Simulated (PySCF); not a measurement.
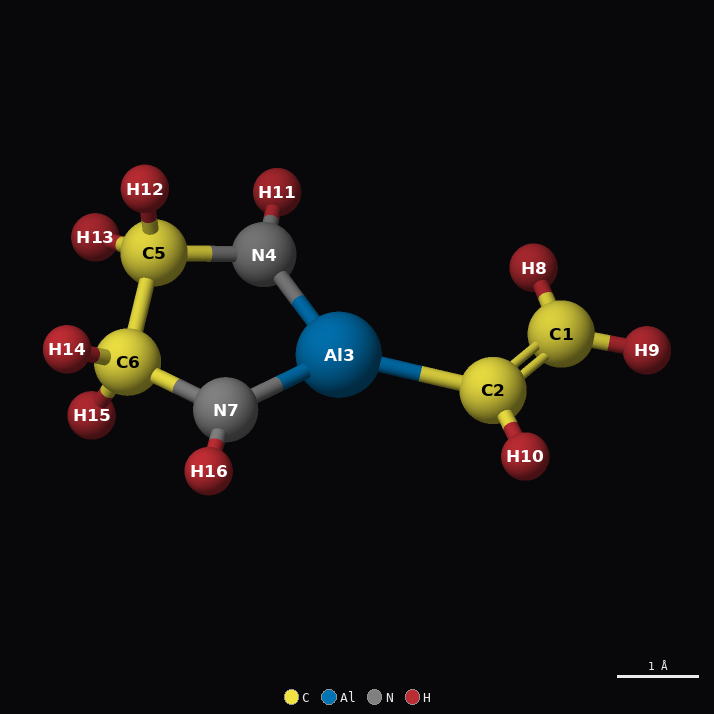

The atoms are numbered. Computed geometry: GFN2-xTB optimisation. No frequency run is at hand to confirm it as a minimum.

Estimate the angles C1–C2–H10, C2–C1–H8, C2–Al3–N4, C2–Al3–N7, Al3–N7–C6, N4–Al3–N7, N4–C5–C6, C5–N4–H11, C5–C6–H14, C5–C6–H15, C6–C5–H13, N7–C6–H15.

| angle | degrees |
| --- | --- |
| C1–C2–H10 | 118.1 |
| C2–C1–H8 | 121.2 |
| C2–Al3–N4 | 131.6 |
| C2–Al3–N7 | 132.9 |
| Al3–N7–C6 | 108.5 |
| N4–Al3–N7 | 95.5 |
| N4–C5–C6 | 109.9 |
| C5–N4–H11 | 111.4 |
| C5–C6–H14 | 108.9 |
| C5–C6–H15 | 108.7 |
| C6–C5–H13 | 108.9 |
| N7–C6–H15 | 110.8 |

The TDDFT B3LYP/def2-SVPD run behind this (16 atoms in its input) took 93 s of wall time on one thread of Intel Xeon at 2.7 GHz, with a peak memory of 0.85 GiB. The host was shared with other jobs.
